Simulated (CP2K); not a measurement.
# 3-methylpyrrole: bond lengths and angles

3-methylpyrrole (C₅H₇N), its geometry optimised with PBE in CP2K. Hydrogen atoms carry no label.

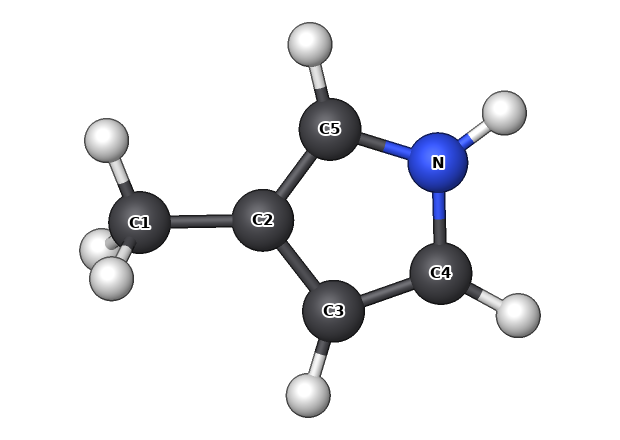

All atoms other than hydrogen lie in one plane, to within 0.01 Å. Among the bonds without hydrogen the shortest is a C–N bond with 1.377 Å, the longest a C–C bond with 1.500 Å.

```
 bond  length (Å)
C1–C2       1.500
C2–C3       1.430
C2–C5       1.386
C3–C4       1.384
 C4–N       1.377
 N–C5       1.381
```

| angle | degrees |
| --- | --- |
| C1–C2–C3 | 126.8 |
| C1–C2–C5 | 126.5 |
| C3–C2–C5 | 106.7 |
| C2–C3–C4 | 108.0 |
| C3–C4–N | 107.5 |
| C4–N–C5 | 109.7 |
| C2–C5–N | 108.1 |

Cost of the run (CP2K, relaxation, PBE, C5H7N, 13 atoms, basis TZV2P-MOLOPT): 8.8 min of wall time on 2 threads of Arm Neoverse V2, shared host.
